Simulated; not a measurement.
# NaMoH4: a trial structure relaxed

Where does this trial cell of NaMoH4 go when cell and atoms are let free?

Program: an electronic-structure code. Level of theory: DFT PBE, scalar-relativistic, plane waves, PAW. These are calculated values, not measurements.

## 1. Starting point

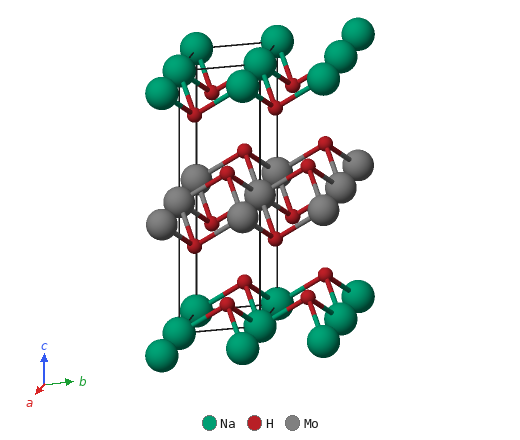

Start, viewed slightly off an axis; sodium teal, hydrogen red, molybdenum grey. 2×2×1 cells are drawn. Atoms on the faces are drawn again on the opposite ones.

Structure file:

```cif
data_structure
_symmetry_space_group_name_H-M 'P 1'
_symmetry_Int_Tables_number 1
_cell_length_a 3.3324
_cell_length_b 3.3324
_cell_length_c 10.6637
_cell_angle_alpha 90.000
_cell_angle_beta 90.000
_cell_angle_gamma 120.000
_cell_volume 102.55
loop_
_atom_site_label
_atom_site_type_symbol
_atom_site_fract_x
_atom_site_fract_y
_atom_site_fract_z
_atom_site_occupancy
Na1 Na 0.00000 0.00000 0.00000 1
H1 H 0.33333 0.66667 0.12000 1
H2 H 0.33333 0.66667 0.62000 1
H3 H 0.66667 0.33333 0.38000 1
H4 H 0.66667 0.33333 0.88000 1
Mo1 Mo 0.00000 0.00000 0.50000 1
```

The cell is invented: ordered mixture on the cation sites of cadmium iodide (P-3m1, No. 164). Lengths come from tabulated atomic sizes and are only a guess.

## 2. Probe: one point on a coarse mesh

File input.yaml:

```yaml
crystal:
  lattice:
    - [3.33241135, 0.0, 0.0]
    - [-1.66620568, 2.88595289, 0.0]
    - [0.0, 0.0, 10.66371633]
  atoms:
    - { symbol: Na, position: [0.0, 0.0, 0.0] }
    - { symbol: H, position: [0.33333333, 0.66666667, 0.12] }
    - { symbol: H, position: [0.33333333, 0.66666667, 0.62] }
    - { symbol: H, position: [0.66666667, 0.33333333, 0.38] }
    - { symbol: H, position: [0.66666667, 0.33333333, 0.88] }
    - { symbol: Mo, position: [0.0, 0.0, 0.5] }
basis:
  ecutwfc: 420
kpoints:
  mp_grid: { grid: [6, 6, 2] }
hamiltonian:
  xc: pbe
scf:
  occupations: { method: gaussian, width: 0.1 }
  lower_state_search: "off"
output:
  forces: true
  stress: true
  eigenvalues: true
```

On the command line:

```sh
$ dft run input.yaml --threads 1 --pin off --max-ram 2048MiB --backend cpu --events-out ev --progress --plain --runs-dir out
```

The program printed (excerpt; [...] marks lines left out):

```text
Warning: RAYON_NUM_THREADS=1 ignored (pool sized by the plan → 1); use --threads N
[...]
Pseudopotentials: kind: paw
Pseudopotential: Na, paw, valence charge 9, recommended cutoff 420 eV (normal), Na.paw
Pseudopotential: H, paw, valence charge 1, recommended cutoff 420 eV (normal), H.paw
Pseudopotential: Mo, paw, valence charge 14, recommended cutoff 420 eV (normal), Mo.paw
Functional definition: PBE
[...]
Crystal: 6 atoms, lattice volume = 102.555 Å³
Basis set: ecut = 420 eV, 2003 PW (Γ), exchange–correlation on 48×48×144 points (8 copies of the dense FFT grid, shifted against one another)
Bands: 20, of which v1, the nominal top of the filled ones, is band 14 counted from 1 (13 counted from 0)
Symmetry: 12 space group operations
[...]
  atom   1  Na     0.00000000     0.00000000     0.00000000
  atom   2  H      0.00000000     0.00000000    -0.06213743
  atom   3  H      0.00000000     0.00000000    -1.45943620
  atom   4  H     -0.00000000    -0.00000000     1.45943620
  atom   5  H     -0.00000000    -0.00000000     0.06213743
  atom   6  Mo     0.00000000    -0.00000000     0.00000000
[...]
--- Stress (GPa, compression-positive) ---
      -15.220800      -0.000000       0.000000
       -0.000000     -15.220800      -0.000000
        0.000000       0.000000      -7.212651
  P = ⅓ Tr σ = -12.5514 GPa (-125.514 kbar)
--- Band table (eV; the first three rows and the last of 14) ---
  k-point 0: bands = ["-60.4974", "-48.9918", "-34.5848", "-34.3321", "-34.3321", "-20.9063", "-20.8804", "-20.8804", "-4.8945", "-1.9927", "-1.9140", "-0.1449", "0.1097", "0.4742", "0.4742", "1.6484", "1.6484", "6.5895", "8.5528", "8.8399"]
[...]
```

It took 1.9 s on 1 thread of Arm Neoverse V1, shared host; peak memory 0.33 GiB.

Read-out: pressure -12.6 GPa, largest force 1.46 eV/Å, gap on this mesh none (metal). A guess like this is first relaxed loosely on the coarse mesh.

## 3. Rough relaxation on the coarse mesh

input.yaml, as its differences from that of step 2:

```diff
@@ -25 +25,6 @@
   eigenvalues: true
+relax:
+  adjacent_minimum: "off"
+  f_tol: 0.04
+  max_steps: 70
+  cell: { stress_tol: 0.4 }
```

On the command line:

```sh
$ dft run input.yaml --threads 1 --pin off --max-ram 2048MiB --backend cpu --events-out ev --progress --plain --runs-dir out
```

The program printed:

```text
Warning: RAYON_NUM_THREADS=1 ignored (pool sized by the plan → 1); use --threads N
Engine: dft, aarch64-unknown-linux-gnu
Pseudopotentials: kind: paw
Pseudopotential: Na, paw, valence charge 9, recommended cutoff 420 eV (normal), Na.paw
Pseudopotential: H, paw, valence charge 1, recommended cutoff 420 eV (normal), H.paw
Pseudopotential: Mo, paw, valence charge 14, recommended cutoff 420 eV (normal), Mo.paw
Functional definition: PBE
  parameter kappa = 0.804
  parameter beta = 0.06672455060314922
  exchange = pbe_x(kappa = kappa, mu = beta*pi^2/3)
  correlation = pbe_c(beta = beta)
Crystal: 6 atoms, lattice volume = 102.555 Å³
Basis set: ecut = 420 eV, 2003 PW (Γ), exchange–correlation on 48×48×144 points (8 copies of the dense FFT grid, shifted against one another)
Bands: 20, of which v1, the nominal top of the filled ones, is band 14 counted from 1 (13 counted from 0)
Symmetry: 12 space group operations
Space group: P-3m1 (ITA 164), of the structure as read, at distance tolerance 4.7e-5 Å
k-points: 14 of 72
Non-local potential: Na, projectors of the file, l = 0: 3, l = 1: 2, l = 2: 1
Non-local potential: H, projectors of the file, l = 0: 2, l = 1: 1
Non-local potential: Mo, projectors of the file, l = 0: 3, l = 1: 2, l = 2: 2, l = 3: 1
PAW form: soft (Blöchl's): semilocal exchange-correlation on the pseudo side does not see the compensation charge
PAW one-centre angular grid: Na, 110 points (default); XC on 64 Gauss nodes
PAW one-centre angular grid: H, 110 points (default); XC on 64 Gauss nodes
PAW one-centre angular grid: Mo, 590 points (default); XC on 64 Gauss nodes
Initial density: superposition of atomic densities (neutral atoms: chi_scale 0, normalization atom), corrected by the library's trained network
Initial wavefunctions: pseudopotential atomic-orbital guess
Functional: x = pbe(κ = 0.804, μ = 0.2195149727645171), c = pbe(β = 0.06672455060314922)
SCF iter   1: F=—  HF=-6499.916833 eV  |F-HF|=—  |Δ(HF+E_count)|=         —  Δρ=2.18e-2  dr2=3.68e0  ethr=1.77e-3  ⟨swp⟩=5.9  Hψ=1337  notcnv=0
preconditioner: auto → LDOS  [metal: Δε(μ)=0.011 eV  Ē_g=5.375 eV  σ=0.100 eV  W_gap=0.06  n_scr=12 (ndim 8)  ℏωp=12.2 eV  f_vac=0.123  D(μ)=8.38/eV (n_scr^D=96)  β→1.0]
SCF iter   2: F=—  HF=-6499.862719 eV  |F-HF|=—  |Δ(HF+E_count)|=   5.41e-2  Δρ=1.60e-2  dr2=1.28e0  ethr=1.77e-3  ⟨swp⟩=2.0  Hψ=438  notcnv=0  defer=14
SCF iter   3: F=—  HF=-6499.838354 eV  |F-HF|=—  |Δ(HF+E_count)|=   2.44e-2  Δρ=2.50e-3  dr2=1.11e-2  ethr=1.77e-3  ⟨swp⟩=1.9  Hψ=280  notcnv=0  defer=14
SCF iter   4: F=—  HF=-6499.841800 eV  |F-HF|=—  |Δ(HF+E_count)|=   3.45e-3  Δρ=1.17e-3  dr2=5.44e-3  ethr=4.12e-5  ⟨swp⟩=2.0  Hψ=290  notcnv=0  defer=14
SCF iter   5: F=—  HF=-6499.842311 eV  |F-HF|=—  |Δ(HF+E_count)|=   5.11e-4  Δρ=7.50e-4  dr2=1.58e-3  ethr=2.01e-5  ⟨swp⟩=1.0  Hψ=266  notcnv=0  defer=14
SCF iter   6: F=—  HF=-6499.842243 eV  |F-HF|=—  |Δ(HF+E_count)|=   6.85e-5  Δρ=1.78e-4  dr2=4.94e-5  ethr=5.87e-6  ⟨swp⟩=1.0  Hψ=266  notcnv=0  defer=14
SCF iter   7: F=—  HF=-6499.842254 eV  |F-HF|=—  |Δ(HF+E_count)|=   1.18e-5  Δρ=4.25e-5  dr2=6.36e-6  ethr=1.83e-7  ⟨swp⟩=2.0  Hψ=302  notcnv=0  defer=9
SCF iter   8: F=—  HF=-6499.842254 eV  |F-HF|=—  |Δ(HF+E_count)|=   5.85e-8  Δρ=9.67e-6  dr2=5.72e-7  ethr=2.35e-8  ⟨swp⟩=1.0  Hψ=266  notcnv=0  defer=9
SCF iter   9: F=-6499.842254 eV  HF=-6499.842254 eV  |F-HF|=1.74e-9  |Δ(HF+E_count)|=   2.43e-8  Δρ=4.78e-6  dr2=2.19e-8  ethr=3.70e-10  ⟨swp⟩=8.7  Hψ=1019  notcnv=0
SCF 1 converged in 9 iterations: F = -6499.842254 eV  dr2 = 2.19e-8
relax step   1: F+E_penalty+E_count = -6499.84225447 eV  Δ(F+E_penalty+E_count) = +0.000e0 eV  max|allowed force component| = 1.459e0 eV/Å  Δτ_max = 0.0000 Å  P = -12.551 GPa  Ω = 102.555 Å³  (9 SCF iters, dr2 threshold 1.00e-7 eV, accepted)
[... from here on, the SCF cycles and remarks between the steps are left out ...]
relax step   2: F+E_penalty+E_count = -6501.19356638 eV  Δ(F+E_penalty+E_count) = -1.351e0 eV  max|allowed force component| = 9.143e-1 eV/Å  Δτ_max = 0.1660 Å  P = -10.027 GPa  Ω = 90.823 Å³  energy of the carried Pulay correction = +5.429e-3 eV  (18 SCF iters, dr2 threshold 6.00e-7 eV, accepted)
relax step   3: F+E_penalty+E_count = -6501.92124262 eV  Δ(F+E_penalty+E_count) = -7.277e-1 eV  max|allowed force component| = 2.900e-1 eV/Å  Δτ_max = 0.0919 Å  P = -5.063 GPa  Ω = 80.933 Å³  energy of the carried Pulay correction = +1.055e-2 eV  (22 SCF iters, dr2 threshold 6.00e-7 eV, accepted)
relax step   4: F+E_penalty+E_count = -6502.13741369 eV  Δ(F+E_penalty+E_count) = -2.162e-1 eV  max|allowed force component| = 2.341e-1 eV/Å  Δτ_max = 0.1563 Å  P = +1.236 GPa  Ω = 71.998 Å³  energy of the carried Pulay correction = +1.567e-2 eV  (13 SCF iters, dr2 threshold 6.00e-7 eV, accepted)
relax step   5: F+E_penalty+E_count = -6502.20753167 eV  Δ(F+E_penalty+E_count) = -7.012e-2 eV  max|allowed force component| = 3.812e-2 eV/Å  Δτ_max = 0.1208 Å  P = -0.933 GPa  Ω = 69.560 Å³  energy of the carried Pulay correction = +1.716e-2 eV  (8 SCF iters, dr2 threshold 6.00e-7 eV, accepted)
relax step   6: F+E_penalty+E_count = -6502.29917761 eV  Δ(F+E_penalty+E_count) = -9.165e-2 eV  max|allowed force component| = 1.336e-1 eV/Å  Δτ_max = 0.0747 Å  P = -1.057 GPa  Ω = 66.082 Å³  energy of the carried Pulay correction = +1.936e-2 eV  (9 SCF iters, dr2 threshold 6.00e-7 eV, accepted)
relax step   7: F+E_penalty+E_count = -6502.42344311 eV  Δ(F+E_penalty+E_count) = -1.243e-1 eV  max|allowed force component| = 2.284e-1 eV/Å  Δτ_max = 0.0926 Å  P = -0.920 GPa  Ω = 62.559 Å³  energy of the carried Pulay correction = +2.169e-2 eV  (8 SCF iters, dr2 threshold 6.00e-7 eV, accepted)
relax step   8: F+E_penalty+E_count = -6502.57277677 eV  Δ(F+E_penalty+E_count) = -1.493e-1 eV  max|allowed force component| = 2.926e-1 eV/Å  Δτ_max = 0.1007 Å  P = -0.504 GPa  Ω = 59.305 Å³  energy of the carried Pulay correction = +2.392e-2 eV  (7 SCF iters, dr2 threshold 6.00e-7 eV, accepted)
relax step   9: F+E_penalty+E_count = -6502.77408017 eV  Δ(F+E_penalty+E_count) = -2.013e-1 eV  max|allowed force component| = 3.766e-1 eV/Å  Δτ_max = 0.1079 Å  P = -0.056 GPa  Ω = 56.291 Å³  energy of the carried Pulay correction = +2.607e-2 eV  (6 SCF iters, dr2 threshold 6.00e-7 eV, accepted)
relax step  10: F+E_penalty+E_count = -6502.95568208 eV  Δ(F+E_penalty+E_count) = -1.816e-1 eV  max|allowed force component| = 4.590e-1 eV/Å  Δτ_max = 0.1062 Å  P = +0.687 GPa  Ω = 53.600 Å³  energy of the carried Pulay correction = +2.805e-2 eV  (6 SCF iters, dr2 threshold 6.00e-7 eV, accepted)
relax step  11: F+E_penalty+E_count = -6503.21390523 eV  Δ(F+E_penalty+E_count) = -2.582e-1 eV  max|allowed force component| = 5.772e-1 eV/Å  Δτ_max = 0.1919 Å  P = +0.441 GPa  Ω = 51.576 Å³  energy of the carried Pulay correction = +2.958e-2 eV  (6 SCF iters, dr2 threshold 6.00e-7 eV, accepted)
relax step  12: F+E_penalty+E_count = -6503.52222356 eV  Δ(F+E_penalty+E_count) = -3.083e-1 eV  max|allowed force component| = 8.545e-1 eV/Å  Δτ_max = 0.1951 Å  P = +1.714 GPa  Ω = 49.179 Å³  energy of the carried Pulay correction = +3.145e-2 eV  (6 SCF iters, dr2 threshold 6.00e-7 eV, accepted)
relax step  13: F+E_penalty+E_count = -6503.73225885 eV  Δ(F+E_penalty+E_count) = -2.100e-1 eV  max|allowed force component| = 7.092e-1 eV/Å  Δτ_max = 0.1950 Å  P = +2.719 GPa  Ω = 47.624 Å³  energy of the carried Pulay correction = +3.269e-2 eV  (6 SCF iters, dr2 threshold 6.00e-7 eV, accepted)
relax step  14: F+E_penalty+E_count = -6503.87835906 eV  Δ(F+E_penalty+E_count) = -1.461e-1 eV  max|allowed force component| = 4.640e-1 eV/Å  Δτ_max = 0.1951 Å  P = -1.054 GPa  Ω = 50.151 Å³  energy of the carried Pulay correction = +3.068e-2 eV  (6 SCF iters, dr2 threshold 6.00e-7 eV, accepted)
relax step  15: F+E_penalty+E_count = -6503.99802728 eV  Δ(F+E_penalty+E_count) = -1.197e-1 eV  max|allowed force component| = 2.852e-1 eV/Å  Δτ_max = 0.2000 Å  P = +0.309 GPa  Ω = 49.614 Å³  energy of the carried Pulay correction = +3.110e-2 eV  (6 SCF iters, dr2 threshold 6.00e-7 eV, accepted)
relax step  16: F+E_penalty+E_count = -6504.07753601 eV  Δ(F+E_penalty+E_count) = -7.951e-2 eV  max|allowed force component| = 1.447e-1 eV/Å  Δτ_max = 0.2000 Å  P = -0.662 GPa  Ω = 49.727 Å³  energy of the carried Pulay correction = +3.102e-2 eV  (6 SCF iters, dr2 threshold 6.00e-7 eV, accepted)
relax step  17: F+E_penalty+E_count = -6504.11465400 eV  Δ(F+E_penalty+E_count) = -3.712e-2 eV  max|allowed force component| = 4.886e-2 eV/Å  Δτ_max = 0.2000 Å  P = +0.202 GPa  Ω = 49.611 Å³  energy of the carried Pulay correction = +3.111e-2 eV  (6 SCF iters, dr2 threshold 6.00e-7 eV, accepted)
relax step  18: F+E_penalty+E_count = -6504.12077918 eV  Δ(F+E_penalty+E_count) = -6.125e-3 eV  max|allowed force component| = 2.172e-2 eV/Å  Δτ_max = 0.0859 Å  P = -0.028 GPa  Ω = 49.614 Å³  energy of the carried Pulay correction = +3.110e-2 eV  (6 SCF iters, dr2 threshold 1.49e-7 eV, accepted)
relax step  19: F+E_penalty+E_count = -6504.11964558 eV  Δ(F+E_penalty+E_count) = +1.134e-3 eV  max|allowed force component| = 6.685e-2 eV/Å  Δτ_max = 0.0666 Å  P = -0.439 GPa  Ω = 49.693 Å³  energy of the carried Pulay correction = +3.104e-2 eV  (6 SCF iters, rejected (line search))
relax step  20: F+E_penalty+E_count = -6504.12149810 eV  Δ(F+E_penalty+E_count) = -7.189e-4 eV  max|allowed force component| = 1.317e-2 eV/Å  Δτ_max = 0.0325 Å  P = +0.194 GPa  Ω = 49.547 Å³  energy of the carried Pulay correction = +3.116e-2 eV  (6 SCF iters, accepted)
relax step  21: F+E_penalty+E_count = -6504.11218175 eV  Δ(F+E_penalty+E_count) = +9.316e-3 eV  max|allowed force component| = 1.488e-2 eV/Å  Δτ_max = 0.0000 Å  P = +0.122 GPa  Ω = 49.547 Å³  stress off target by 1.51e-1 GPa  SCF on the basis re-selected at this cell (its energy is not comparable with the rows above)  (6 SCF iters)
basis re-selected at this cell: Δ(F+E_penalty+E_count) = +9.316e-3 eV, ΔP = -0.072 GPa vs the last step (what re-selecting the basis moved, of the pressure what is left beyond the Pulay correction that the steps carried, after the strain that the cell walked since its last selection, with what the two solves' SCF thresholds leave and, on support functions, any second-order correction that the steps lacked; it is no measure of the basis error at this ecutwfc). The dense FFT grid was sized anew with the basis: this SCF ran on 24×24×45 points, the steps before it on 24×24×72, so part of this shift can come from that change (see relax.cell in the input reference). This SCF's stress stands 1.51e-1 GPa from its target on what of the cell is left free (relax.cell.stress_tol is 4.00e-1 GPa) and its largest allowed force component is 1.49e-2 eV/Å (relax.f_tol is 4.00e-2 eV/Å): within both
SCF converged after 6 iterations
Free energy (F): -6504.112182 eV
Harris-Foulkes:  -6504.112182 eV  (|F-HF|=5.46e-12)
Internal energy: -6504.102474 eV  (E = F + TS)
E sigma→0 (E₀):  -6504.107328 eV
Entropy (-TS):   -0.009707 eV (-1.618 meV/atom)
Fermi energy:    10.061121 eV
--- Per-component energies (eV) ---
  E_band       = -378.654817
  E_kinetic    = 617.329829
  E_local      = -2600.643945  (includes V_loc(G=0)·N_el)
  E_nonlocal   = 264.165208
  E_hartree    = 926.658565
  E_xc         = -259.104570
  E_vxc        = -326.740743  (∫ρ·V_xc dr)
  E_paw        = -3466.378797  (= ΣΔE_a)
  E_vpaw       = -186.078403  (= ΣTr[D̂ρ^β])
  E_aug_tail   = -0.004022  (compensation charges beyond the density's cutoff)
  E_ewald      = -1986.124742
  E_smearing   = -0.009707  (= −TS)
  E_closure    = -0.000000  (closes the sum)
  Σ components = -6504.112182   (vs F -6504.112182, Δ=0.00e0)
--- Forces (eV/Å), atoms counted from 1 ---
  atom   1  Na    -0.00000000    -0.00000000     0.00000000
  atom   2  H     -0.00000000     0.00000000    -0.00820532
  atom   3  H     -0.00000000     0.00000000     0.01488374
  atom   4  H      0.00000000    -0.00000000    -0.01488374
  atom   5  H      0.00000000    -0.00000000     0.00820532
  atom   6  Mo    -0.00000000     0.00000000     0.00000000
  max |Σ_I F_I| component: 1.73e-18 eV/Å
--- Stress (GPa, compression-positive) ---
        0.150716       0.000000       0.000000
        0.000000       0.150716       0.000000
        0.000000       0.000000       0.065437
  P = ⅓ Tr σ = 0.1223 GPa (1.223 kbar)
--- Band table (eV; the first three rows and the last of 14) ---
  k-point 0: bands = ["-51.4703", "-43.4790", "-25.4367", "-25.4367", "-25.3497", "-15.3504", "-15.3504", "-15.3301", "-1.5135", "2.2614", "5.8749", "7.9819", "7.9819", "10.2957", "10.4962", "10.4962", "11.5358", "14.6209", "15.6090", "21.3392"]
  k-point 1: bands = ["-51.4703", "-43.4791", "-25.4367", "-25.4367", "-25.3493", "-15.3504", "-15.3504", "-15.3326", "-1.4070", "1.8355", "6.8216", "7.9826", "7.9826", "9.4478", "10.4983", "10.4983", "11.5518", "14.5721", "15.8216", "21.2678"]
  k-point 2: bands = ["-51.4516", "-43.4738", "-25.5969", "-25.4717", "-25.3208", "-15.4028", "-15.3618", "-15.3210", "-0.7892", "2.2477", "6.0761", "6.5611", "8.6843", "10.2275", "10.3069", "10.6974", "13.3539", "13.5620", "16.5594", "19.6773"]
  k-point 13: bands = ["-51.3859", "-43.4555", "-25.8671", "-25.8671", "-25.2182", "-15.4922", "-15.4922", "-15.2908", "3.2286", "3.2286", "3.9663", "3.9663", "9.4237", "12.2135", "12.2135", "13.0973", "13.0973", "13.7553", "13.7726", "16.5758"]
--- Relaxed structure (20 steps of the walk, 19 accepted, 1 SCFs on fresh bases) ---
  F+E_penalty+E_count = -6504.11218175 eV   max|allowed force component| = 1.488e-2 eV/Å   (the final SCF, on the basis selected at the relaxed cell)
  cell:  # Å, volume = 49.5467 Å³
    - [3.024568125511324, 2.6200775010949174e-9, 5.4031456298720755e-17]
    - [-1.5122840650247158, 2.6193528308594485, 5.404643525701405e-26]
    - [1.729006600805833e-16, 9.982424303999631e-17, 6.253993588838858]
  atoms:
    - { symbol: Na, position: [-3.3315206948070904e-34, -1.6893361486236332e-33, 2.291010769351554e-18] }
    - { symbol: H, position: [0.3333333333333333, 0.6666666666666665, 0.33559630020400183] }
    - { symbol: H, position: [0.3333333333333333, 0.6666666666666665, 0.662618584186356] }
    - { symbol: H, position: [0.6666666666666666, 0.33333333333333326, 0.33738141581364434] }
    - { symbol: H, position: [0.6666666666666667, 0.3333333333333333, 0.6644036997959981] }
    - { symbol: Mo, position: [6.162975822039155e-33, -3.0814879110195774e-33, 0.5] }
```

It took 44 s on 1 thread of Arm Neoverse V1, shared host; peak memory 0.35 GiB.

Relaxation path:

| step | E - E(step 1) (eV/cell) | largest force component (eV/Å) | pressure (GPa) | volume (Å³) |
| --- | --- | --- | --- | --- |
| 1 | 0.0000 | 1.4594 | -12.55 | 102.55 |
| 2 | -1.3513 | 0.9143 | -10.03 | 90.82 |
| 3 | -2.0790 | 0.2900 | -5.06 | 80.93 |
| 4 | -2.2952 | 0.2341 | 1.24 | 72.00 |
| 5 | -2.3653 | 0.0381 | -0.93 | 69.56 |
| 6 | -2.4569 | 0.1336 | -1.06 | 66.08 |
| 7 | -2.5812 | 0.2284 | -0.92 | 62.56 |
| 8 | -2.7305 | 0.2926 | -0.50 | 59.31 |
| 9 | -2.9318 | 0.3766 | -0.06 | 56.29 |
| 10 | -3.1134 | 0.4590 | 0.69 | 53.60 |
| 11 | -3.3717 | 0.5772 | 0.44 | 51.58 |
| 12 | -3.6800 | 0.8545 | 1.71 | 49.18 |
| 13 | -3.8900 | 0.7092 | 2.72 | 47.62 |
| 14 | -4.0361 | 0.4640 | -1.05 | 50.15 |
| 15 | -4.1558 | 0.2852 | 0.31 | 49.61 |
| 16 | -4.2353 | 0.1447 | -0.66 | 49.73 |
| 17 | -4.2724 | 0.0489 | 0.20 | 49.61 |
| 18 | -4.2785 | 0.0217 | -0.03 | 49.61 |
| 19 | -4.2774 | 0.0669 | -0.44 | 49.69 |
| 20 | -4.2792 | 0.0132 | 0.19 | 49.55 |
| 21 | -4.2699 | 0.0149 | 0.12 | 49.55 |

Step 1 is the start. Step 21 repeats the geometry before it on a plane-wave basis chosen anew for that cell, so its energy need not be comparable with the rows above. Step 19 was tried and not accepted.

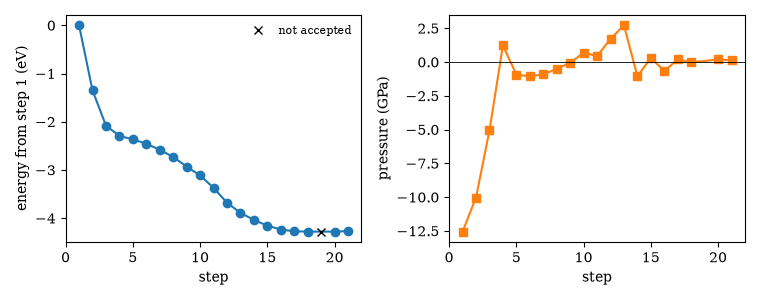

Energy and pressure along the relaxation.

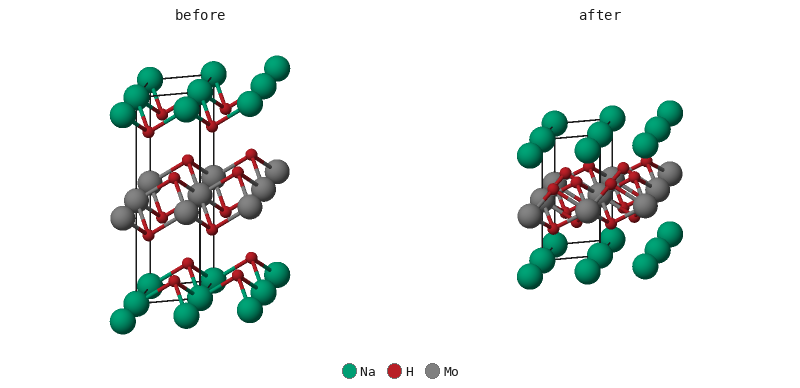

The structure before (left) and after (right) the relaxation, drawn at the same scale.

|  | before | after | change |
| --- | --- | --- | --- |
| a (Å) | 3.332 | 3.025 | -9.2 % |
| b (Å) | 3.332 | 3.025 | -9.2 % |
| c (Å) | 10.664 | 6.254 | -41.4 % |
| volume (Å³/atom) | 17.09 | 8.26 | -51.7 % |
| shortest distance (Å) | 2.311 | 1.746 | -24.4 % |
| space group (0.01 Å) | P-3m1 | P-3m1 | same |

Forces and stress were held to the start's 12 operations: a distortion of lower symmetry was not tested.

(Continued in part 2 of 3.)
